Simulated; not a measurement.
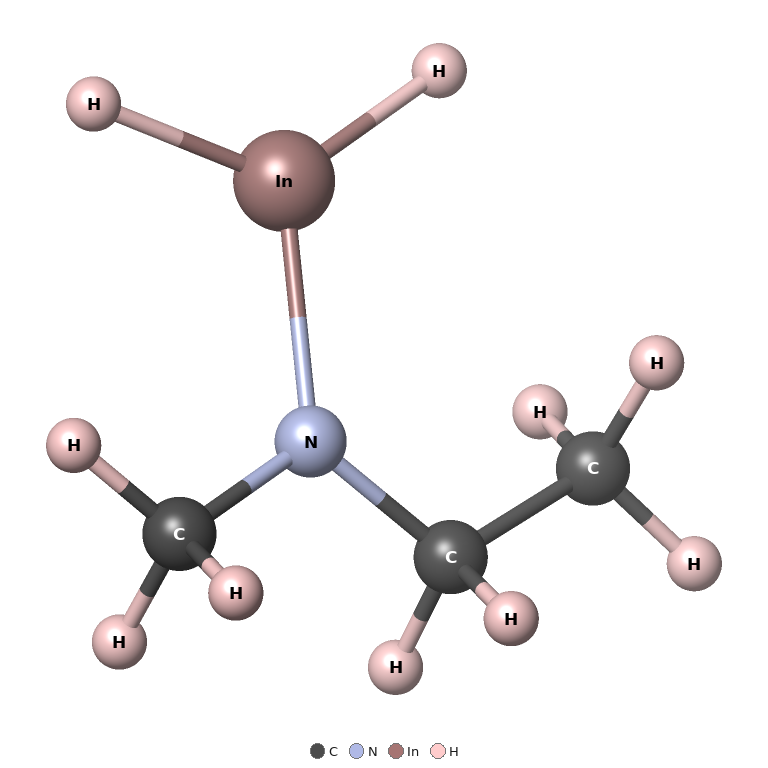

Starting geometry of the run.

Input:

```yaml
crystal:
  periodic: [false, false, false]
  atoms:
    - {symbol: C, position_ang: [0.281943, 1.366343, -1.344941]}
    - {symbol: C, position_ang: [-0.161842, -0.045765, -1.041305]}
    - {symbol: N, position_ang: [-0.090718, -0.403459, 0.352047]}
    - {symbol: C, position_ang: [-0.528139, -1.758143, 0.573919]}
    - {symbol: In, position_ang: [0.524064, 0.741274, 1.904296]}
    - {symbol: H, position_ang: [1.322723, 1.530166, -1.051841]}
    - {symbol: H, position_ang: [-0.334804, 2.100849, -0.819465]}
    - {symbol: H, position_ang: [0.200778, 1.566377, -2.415351]}
    - {symbol: H, position_ang: [0.449227, -0.748147, -1.634273]}
    - {symbol: H, position_ang: [-1.195178, -0.181934, -1.404622]}
    - {symbol: H, position_ang: [-0.471638, -2.021367, 1.632585]}
    - {symbol: H, position_ang: [0.087428, -2.481984, 0.017073]}
    - {symbol: H, position_ang: [-1.569237, -1.909028, 0.247914]}
    - {symbol: H, position_ang: [1.045120, 2.346877, 1.647187]}
    - {symbol: H, position_ang: [0.418474, -0.153059, 3.366179]}
basis:
  gaussian: {orbitals: def2-SVP}
magnetization: {spin_polarized: true, initial_magnetization: 0}
hamiltonian: {xc: {name: BLYP}}
md: {timestep: 0.5 fs, n_steps: 20, ensemble: nve, temperature: 1500, initial_velocities: maxwell_boltzmann, seed: 287}
```

It was started with:

```sh
dft run in.yaml --threads 4 --pin off --events-out ev --progress --plain --max-ram 11315MiB
```

Result (its end):

```
mean field -9928.51508438 eV, -364.8661995618 hartree, gradient 1.8e-5 eV, S^2 0.000000; 1 other end points of the search recorded, 0 dependent functions left out
the calculation of the forces begins
reference -9928.51547700 eV, -364.8662139901 hartree; 28, 28 occupied and 104, 104 virtual orbitals, 1542 factors
md step    20: t =    10.00 fs  T =  1023.0 K  F+E_penalty+E_count = -9928.51508438 eV  E_kin = 1.718975 eV  conserved = -9926.79610893 eV  (34 SCF iters)
Total energy: -9928.51547700 eV, -364.8662139901 hartree
Atom 0 at     0.382789     1.396527    -1.223636 Å, force    -0.232138    -0.303285    -0.522469 eV/Å
Atom 1 at    -0.258037    -0.026747    -0.996573 Å, force     1.202068     1.107108    -0.176176 eV/Å
Atom 2 at    -0.151170    -0.479415     0.379395 Å, force    -1.098096    -0.029086     0.040112 eV/Å
Atom 3 at    -0.508144    -1.879529     0.520476 Å, force     1.481858    -1.193134     0.726259 eV/Å
Atom 4 at     0.522800     0.756859     1.884769 Å, force     0.559572     0.414951     1.392151 eV/Å
Atom 5 at     1.482899     1.664200    -1.240999 Å, force    -0.494971    -1.099399     0.312172 eV/Å
Atom 6 at    -0.071384     2.142261    -0.578263 Å, force    -0.392319     0.359421     0.852475 eV/Å
Atom 7 at     0.010253     1.733611    -2.176788 Å, force    -0.189911     0.270756    -1.253862 eV/Å
Atom 8 at     0.321016    -0.797238    -1.472044 Å, force     0.828498    -0.556795    -1.542080 eV/Å
Atom 9 at    -1.261085    -0.075399    -1.566326 Å, force     0.382740     0.180523     1.169429 eV/Å
Atom 10 at    -0.758559    -2.110621     1.557575 Å, force    -0.246697    -0.014479     0.648545 eV/Å
Atom 11 at     0.349667    -2.664919     0.319756 Å, force    -0.822177     1.168835    -0.204458 eV/Å
Atom 12 at    -1.367044    -2.214491    -0.070474 Å, force    -0.459899     0.132682    -0.498524 eV/Å
Atom 13 at     1.395687     2.318795     1.668634 Å, force    -0.361380    -0.444652    -0.098844 eV/Å
Atom 14 at     0.541821     0.192872     3.646949 Å, force    -0.157148     0.006552    -0.844730 eV/Å
Dipole moment:    -0.128997    -0.082837    -0.306188 e Å
```

The run converged.
